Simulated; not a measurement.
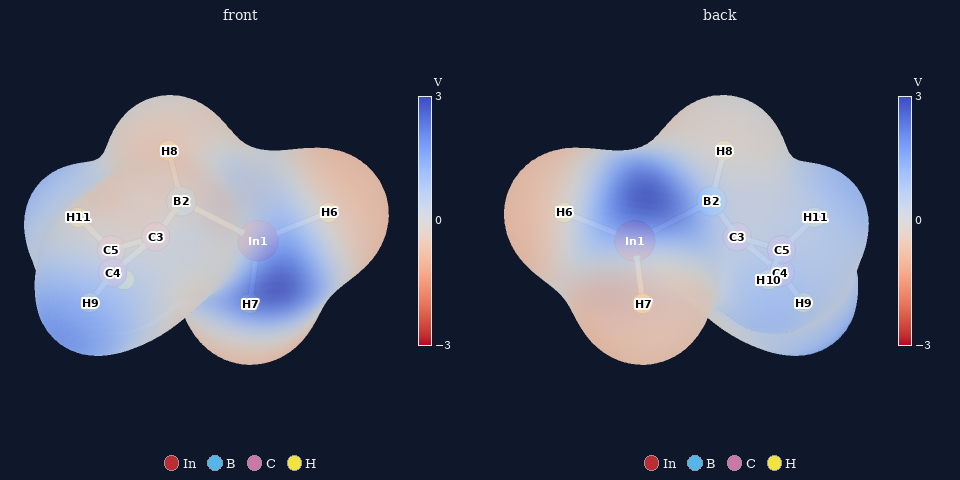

C3H6BIn (SMILES [InH2][BH]C1=CC1). The molecular electrostatic potential painted on the density surface at 0.002 e/bohr³, seen from the front and from behind; the colour scale runs from red (negative) to blue (positive).

Geometry: PBE0-D4/def2-TZVP; core potentials replace the inner electrons of In.

Method: RKS PBE0-D4/def2-TZVPP.

```
atom    x (Å)    y (Å)    z (Å)
  In  -2.0616  -0.1028  -0.8820
   B  -0.3908  -0.7832   0.4724
   C   0.3383   0.2675   1.1959
   C   1.4199   0.9519   1.0529
   C   1.3238  -0.0260  -0.0740
   H  -3.7320  -0.4625  -0.5883
   H  -1.7428   0.8679  -2.2921
   H  -0.2501  -1.9247   0.7997
   H   2.0464   1.7416   1.4192
   H   1.0782   0.3698  -1.0570
   H   1.9707  -0.8995  -0.0467
```

### Where is the surface potential most negative and most positive?

The most negative region (about −0.7 V) lies over H6 and H7, the most positive (about +2.7 V) over In1.

Time and hardware: the PBE0-D4/def2-TZVPP single point behind this (11 atoms in its input) took 3.2 s of wall time on 4 threads of Arm Neoverse V2. The host was shared, so the time is rough. The program was a development build.
